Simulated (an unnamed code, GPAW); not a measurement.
# A 4-layer slab of Ru(0001): converging a work function, part 2 of 3

How do cutoff, mesh, smearing and the dipole layer change the work function of a 4-layer slab of Ru(0001)?

GPAW 26.7.0 and the unnamed code; unnamed-code plane waves; slab in vacuum with a dipole correction, relaxation (the session's first sound run).

So far, upper work function (eV): step 2 (relaxing the atoms) 5.03.

### Step 3. The slab's potential

With the geometry fixed, the planar mean of the potential gives the vacuum level on each side.

This step: GPAW, PAW setups; slab in vacuum (GPAW 26.7.0).

run.py

```python
import json
import numpy as np
from ase import Atoms
from gpaw import GPAW, PW

slab = Atoms(
    ['Ru', 'Ru', 'Ru', 'Ru'],
    positions=[
        [2.70000, 1.55885, 8.00000],
        [0.00000, 0.00000, 10.13840],
        [2.70000, 1.55885, 12.29785],
        [-0.00000, 0.00000, 14.37742]],
    cell=[[2.7, 0.0, 0.0], [1.35, 2.33827, 0.0], [0.0, 0.0, 22.4152]],
    pbc=[True, True, False])

slab.calc = GPAW(mode=PW(400), xc='PBE', kpts={'size': (13, 13, 1), 'gamma': True},
                 occupations={'name': 'fermi-dirac', 'width': 0.1}, nbands='160%',
                 convergence={'density': 1e-05}, maxiter=200,
                 poissonsolver={'dipolelayer': 'xy'},
                 symmetry={'tolerance': 1e-3}, txt='slab.txt')
result = {}
energy = slab.get_potential_energy()
fermi = slab.calc.get_fermi_level()
v = slab.calc.get_electrostatic_potential().mean((0, 1)) - fermi
n = slab.calc.get_pseudo_density().mean((0, 1))
L = slab.cell[2, 2]
z = np.arange(len(v)) * L / len(v)
low, high = slab.positions[:, 2].min(), slab.positions[:, 2].max()
below, above = np.interp([low - 5.8, high + 5.8], z, v)
slopes = [np.interp(x, z, np.gradient(v, z)) for x in (low - 5.8, high + 5.8)]
eps = np.array([[slab.calc.get_eigenvalues(k, s) for k in range(len(slab.calc.get_ibz_k_points()))]
                for s in range(slab.calc.get_number_of_spins())]) - fermi
top, bottom = eps[eps < 0].max(), eps[eps > 0].min()
dipole = slab.get_dipole_moment()[2]
print(f'energy {energy:.4f} eV, Fermi level {fermi:.4f} eV, dipole {dipole:.5f} e A')
print(f'potential 5.8 A off the faces, from the Fermi level: lower {below:.4f} eV, upper {above:.4f} eV')
print(f'slope of the potential there: lower {slopes[0]:.5f}, upper {slopes[1]:.5f} eV/A')
print(f'nearest levels on the mesh: {top:.4f} and {bottom:.4f} eV')
print('magnetic moment', round(slab.get_magnetic_moment(), 3))
result.update(energy=energy, fermi=fermi, dipole=dipole, below=below, above=above, slopes=slopes, edges=[top, bottom],
              z=z.tolist(), v=v.tolist(), n=n.tolist(), positions=slab.positions.tolist(),
              forces=slab.get_forces(apply_constraint=False).tolist(), moments=slab.get_magnetic_moments().tolist())
json.dump(result, open('result.json', 'w'))
```

Launch:

```
$ OMP_NUM_THREADS=1 OPENBLAS_NUM_THREADS=1 python run.py
```

What it wrote:

```text
energy -35.4508 eV, Fermi level 2.1219 eV, dipole 0.00105 e A
potential 5.8 A off the faces, from the Fermi level: lower 5.0429 eV, upper 5.0120 eV
slope of the potential there: lower -0.00017, upper 0.00015 eV/A
nearest levels on the mesh: -0.0137 and 0.0083 eV
magnetic moment 0.0
```

This step gave:

```yaml
dipole_along_the_normal: 0.001049 e·Å
levels_nearest_the_fermi_level_on_the_mesh: -0.01366, 0.008342 eV from the Fermi level
upper_work_function: 5.012 eV
lower_work_function: 5.043 eV
```

The electrostatic potential energy of an electron (without an applied field's), less the Fermi level, planar mean oscillates, so the rows of the table below give means over windows of 2 Å about each position, cut where the curve ends. Its maxima inside the range that stand out by 2 % of the span (Å: eV): 9.1: -1.80, 11.2: -1.83, 13.3: -2.47. Its minima: 8.0: -28.0, 10.1: -28.4, 12.3: -28.4, 14.4: -27.9.

Table of electrostatic potential energy of an electron (without an applied field's), less the Fermi level, planar mean by z; means over each step:

```
z (Å)  electrostatic potential energy of an electron (without an applied field's), less the Fermi level, planar mean (eV)
    0                                                                                                                5.04
    2                                                                                                                5.04
    4                                                                                                                5.04
    6                                                                                                                4.03
    8                                                                                                               -13.8
   10                                                                                                               -14.3
   12                                                                                                               -14.2
   14                                                                                                               -14.0
   16                                                                                                                2.35
   18                                                                                                                4.99
   20                                                                                                                5.01
   22                                                                                                                5.01
```

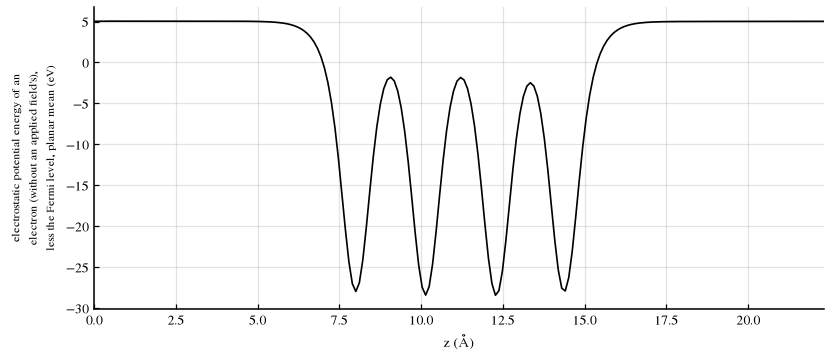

Electrostatic potential energy of an electron (without an applied field's), less the Fermi level, planar mean against z.

The pseudo valence density, planar mean oscillates, so the rows of the table below give means over windows of 2.13 Å about each position, cut where the curve ends. Its maxima inside the range that stand out by 2 % of the span (Å: e/Å³): 7.9: 2.55, 10.0: 2.54, 12.4: 2.59, 14.3: 2.60. Its minima: 9.2: 0.385, 11.3: 0.371, 13.2: 0.416.

The pseudo valence density, planar mean by z; means over each step:

```
z (Å)  pseudo valence density, planar mean (e/Å³)
 3.19                                      3.4e-5
 5.32                                     0.00727
 7.46                                        1.04
 9.58                                        1.18
11.71                                        1.18
13.84                                        1.21
15.97                                       0.139
18.11                                      5.4e-4
20.23                                      2.9e-6
```

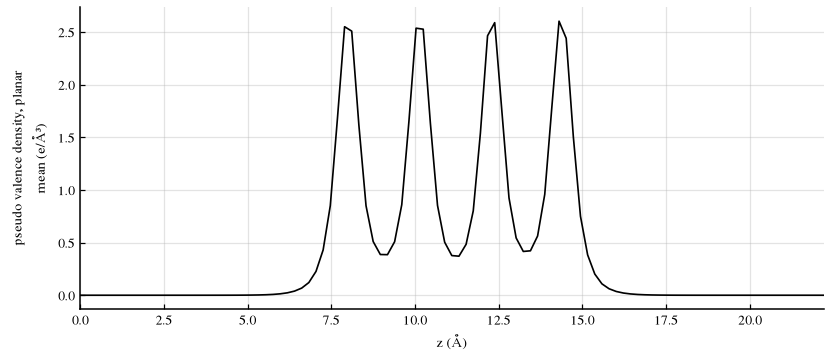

Pseudo valence density, planar mean, plotted against z.

Force by atom:

```
atom  x (eV/Å)  y (eV/Å)  z (eV/Å)   size
 Ru1     0.000     0.000     0.528  0.528
 Ru2     0.000     0.000    -0.505  0.505
 Ru3     0.000     0.000    -0.018  0.018
 Ru4     0.000     0.000    -0.006  0.006
```

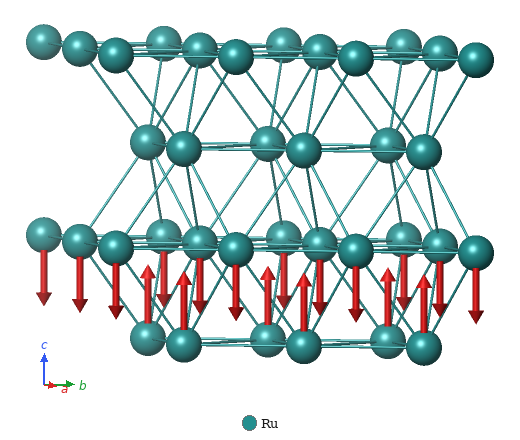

Force as arrows, the longest 0.528 eV/Å. 2×3×1 cells are drawn. Some periodic images of atoms are drawn too.

The potential is flat to 1.7e-4 eV/Å where it is read, so the vacuum is wide enough. The geometry is the other program's minimum; here the largest force on a free atom is 0.018 eV/Å.

### Step 4. Cutoff 200

The cutoff limits how sharply the smooth valence waves can vary, which tells mostly near the atoms.

run.py, as its differences from that of step 3:

```diff
@@ -15,3 +15,3 @@
 
-slab.calc = GPAW(mode=PW(400), xc='PBE', kpts={'size': (13, 13, 1), 'gamma': True},
+slab.calc = GPAW(mode=PW(200), xc='PBE', kpts={'size': (13, 13, 1), 'gamma': True},
                  occupations={'name': 'fermi-dirac', 'width': 0.1}, nbands='160%',
```

What it wrote:

```text
energy -32.3374 eV, Fermi level 2.1480 eV, dipole 0.00089 e A
potential 5.8 A off the faces, from the Fermi level: lower 5.0869 eV, upper 5.0567 eV
slope of the potential there: lower -0.00049, upper -0.00050 eV/A
nearest levels on the mesh: -0.0221 and 0.0011 eV
magnetic moment 0.0
```

The run finished. A setting was moved off its sound value on purpose, so it serves as a test and not as the result.

The fault put into the input: a cutoff under that of the base run: the energy of the cell lies 3.1 eV from the base value (ecut = 200).

Side by side:

```
                quantity  this run  sound run  difference
upper work function (eV)    5.0567     5.0120      0.0448
lower work function (eV)    5.0869     5.0429      0.0440
```

The two runs differ clearly in the upper work function: 5.06 eV against 5.01 eV.

### Step 5. Cutoff 300

The cutoff limits how sharply the smooth valence waves can vary, which tells mostly near the atoms.

run.py, as its differences from that of step 4:

```diff
@@ -15,3 +15,3 @@
 
-slab.calc = GPAW(mode=PW(200), xc='PBE', kpts={'size': (13, 13, 1), 'gamma': True},
+slab.calc = GPAW(mode=PW(300), xc='PBE', kpts={'size': (13, 13, 1), 'gamma': True},
                  occupations={'name': 'fermi-dirac', 'width': 0.1}, nbands='160%',
```

What it wrote:

```text
energy -34.2473 eV, Fermi level 2.1291 eV, dipole 0.00107 e A
potential 5.8 A off the faces, from the Fermi level: lower 5.0564 eV, upper 5.0246 eV
slope of the potential there: lower -0.00055, upper 0.00047 eV/A
nearest levels on the mesh: -0.0099 and 0.0082 eV
magnetic moment 0.0
```

The run finished. A setting was moved off its sound value on purpose, so it serves as a test and not as the result.

The fault put into the input: a cutoff under that of the base run: the energy of the cell lies 1.2 eV from the base value (ecut = 300).

Side by side:

```
                quantity  this run  sound run  difference
upper work function (eV)    5.0246     5.0120      0.0127
lower work function (eV)    5.0564     5.0429      0.0135
```

### Step 6. Cutoff 700: ecut = 700

The cutoff limits how sharply the smooth valence waves can vary, which tells mostly near the atoms.

run.py, as its differences from that of step 5:

```diff
@@ -15,3 +15,3 @@
 
-slab.calc = GPAW(mode=PW(300), xc='PBE', kpts={'size': (13, 13, 1), 'gamma': True},
+slab.calc = GPAW(mode=PW(700), xc='PBE', kpts={'size': (13, 13, 1), 'gamma': True},
                  occupations={'name': 'fermi-dirac', 'width': 0.1}, nbands='160%',
```

What it wrote:

```text
energy -35.8007 eV, Fermi level 2.1205 eV, dipole 0.00106 e A
potential 5.8 A off the faces, from the Fermi level: lower 5.0420 eV, upper 5.0109 eV
slope of the potential there: lower -0.00006, upper 0.00007 eV/A
nearest levels on the mesh: -0.0141 and 0.0088 eV
magnetic moment 0.0
```

This step gave:

```yaml
dipole_along_the_normal: 0.001059 e·Å
levels_nearest_the_fermi_level_on_the_mesh: -0.01405, 0.008792 eV from the Fermi level
upper_work_function: 5.011 eV
lower_work_function: 5.042 eV
```

The electrostatic potential energy of an electron (without an applied field's), less the Fermi level, planar mean oscillates, so the rows of the table below give means over windows of 1 Å about each position, cut where the curve ends. Its maxima inside the range that stand out by 2 % of the span (Å: eV): 9.0: -1.80, 11.2: -1.83, 13.4: -2.49. Its minima: 8.0: -28.0, 10.2: -28.3, 12.3: -28.4, 14.4: -27.9.

Table of electrostatic potential energy of an electron (without an applied field's), less the Fermi level, planar mean by z; means over each step:

```
z (Å)  electrostatic potential energy of an electron (without an applied field's), less the Fermi level, planar mean (eV)
    0                                                                                                                5.04
    1                                                                                                                5.04
    2                                                                                                                5.04
    3                                                                                                                5.04
    4                                                                                                                5.04
    5                                                                                                                5.00
    6                                                                                                                4.51
    7                                                                                                               -1.58
    8                                                                                                               -22.0
    9                                                                                                               -4.90
   10                                                                                                               -21.7
   11                                                                                                               -6.31
   12                                                                                                               -19.3
   13                                                                                                               -9.62
   14                                                                                                               -17.2
   15                                                                                                               -10.2
   16                                                                                                                3.63
   17                                                                                                                4.90
   18                                                                                                                5.00
   19                                                                                                                5.01
   20                                                                                                                5.01
   21                                                                                                                5.01
   22                                                                                                                5.01
```

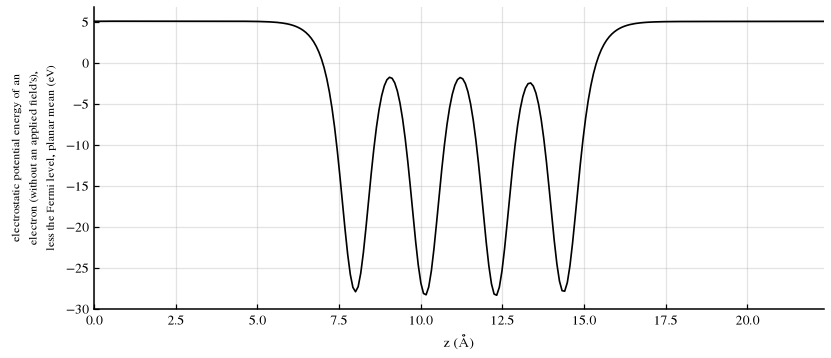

Electrostatic potential energy of an electron (without an applied field's), less the Fermi level, planar mean, plotted against z.

The pseudo valence density, planar mean oscillates, so the rows of the table below give means over windows of 2.08 Å about each position, cut where the curve ends. Its maxima inside the range that stand out by 2 % of the span (Å: e/Å³): 8.0: 2.68, 10.1: 2.65, 12.3: 2.67, 14.4: 2.67. Its minima: 9.1: 0.375, 11.2: 0.360, 13.3: 0.406.

Table of pseudo valence density, planar mean by z; means over each step:

```
z (Å)  pseudo valence density, planar mean (e/Å³)
 3.12                                      2.7e-5
 5.20                                     0.00502
 7.28                                       0.951
 9.36                                        1.17
11.44                                        1.14
13.52                                        1.22
15.60                                       0.391
17.68                                     0.00145
19.76                                      7.8e-6
```

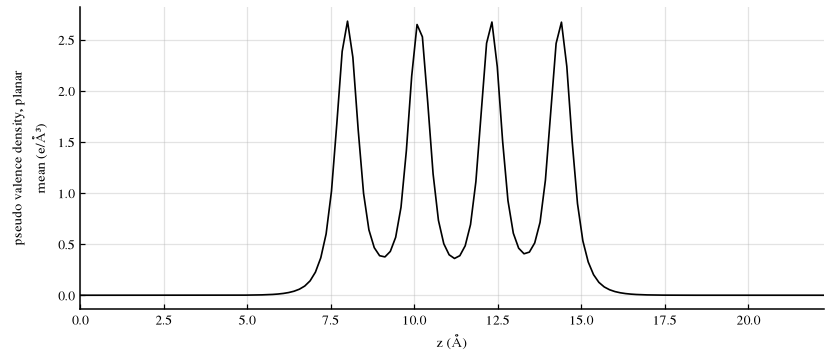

Pseudo valence density, planar mean, plotted against z.

Force by atom:

```
atom  x (eV/Å)  y (eV/Å)  z (eV/Å)   size
 Ru1     0.000     0.000     0.540  0.540
 Ru2     0.000     0.000    -0.505  0.505
 Ru3     0.000     0.000    -0.015  0.015
 Ru4     0.000     0.000    -0.021  0.021
```

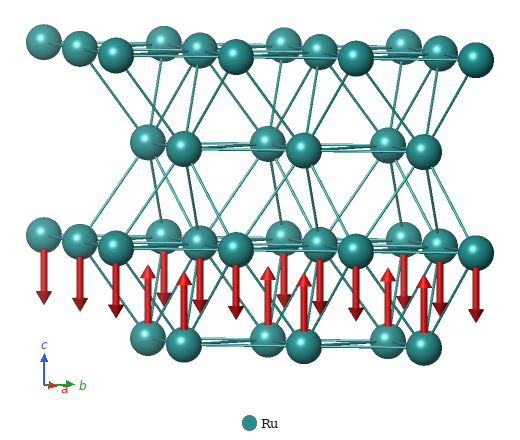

Force as arrows, the longest 0.540 eV/Å. 2×3×1 cells are drawn. Some periodic images of atoms are drawn too.

The upper face's work function is 5.011 eV, against 5.012 eV in the first plane-wave PBE run at this geometry.

### Step 7. K mesh 4×4

The mesh in the plane samples the bands: a metal's Fermi level needs it dense, and band edges must lie on it.

run.py, as its differences from that of step 6:

```diff
@@ -15,3 +15,3 @@
 
-slab.calc = GPAW(mode=PW(700), xc='PBE', kpts={'size': (13, 13, 1), 'gamma': True},
+slab.calc = GPAW(mode=PW(400), xc='PBE', kpts={'size': (4, 4, 1), 'gamma': True},
                  occupations={'name': 'fermi-dirac', 'width': 0.1}, nbands='160%',
```

What it wrote:

```text
energy -35.6773 eV, Fermi level 2.2283 eV, dipole 0.00208 e A
potential 5.8 A off the faces, from the Fermi level: lower 4.8655 eV, upper 4.8051 eV
slope of the potential there: lower -0.00017, upper 0.00015 eV/A
nearest levels on the mesh: -0.0013 and 0.0621 eV
magnetic moment 0.0
```

The run finished with changed settings (kpts = [4, 4]); it serves as a test.

The two runs compared:

```
                quantity  this run  sound run  difference
upper work function (eV)    4.8051     5.0120      -0.207
lower work function (eV)    4.8655     5.0429      -0.177
```

One result that differs is the upper work function, 4.81 eV against 5.01 eV.

### Step 8. K mesh 8×8

The mesh in the plane samples the bands: a metal's Fermi level needs it dense, and band edges must lie on it.

run.py, as its differences from that of step 7:

```diff
@@ -15,3 +15,3 @@
 
-slab.calc = GPAW(mode=PW(400), xc='PBE', kpts={'size': (4, 4, 1), 'gamma': True},
+slab.calc = GPAW(mode=PW(400), xc='PBE', kpts={'size': (8, 8, 1), 'gamma': True},
                  occupations={'name': 'fermi-dirac', 'width': 0.1}, nbands='160%',
```

What it wrote:

```text
energy -35.4542 eV, Fermi level 2.1373 eV, dipole 0.00110 e A
potential 5.8 A off the faces, from the Fermi level: lower 5.0218 eV, upper 4.9895 eV
slope of the potential there: lower -0.00017, upper 0.00016 eV/A
nearest levels on the mesh: -0.0281 and 0.0072 eV
magnetic moment 0.0
```

The run finished with changed settings (kpts = [8, 8]); it serves as a test.

Side by side:

```
                quantity  this run  sound run  difference
upper work function (eV)    4.9895     5.0120     -0.0225
lower work function (eV)    5.0218     5.0429     -0.0211
```

[end of part 2 of 3]

[Logs are printed without paths, hosts, clocks, repeated set-up lines and the standing remarks that a program may print on its own settings, such as how far it seeks lower states.]

[Hosts, paths, dates, database ids (printed as entryN), source tags and the programs' standing remarks are cut or masked in the printed files.]
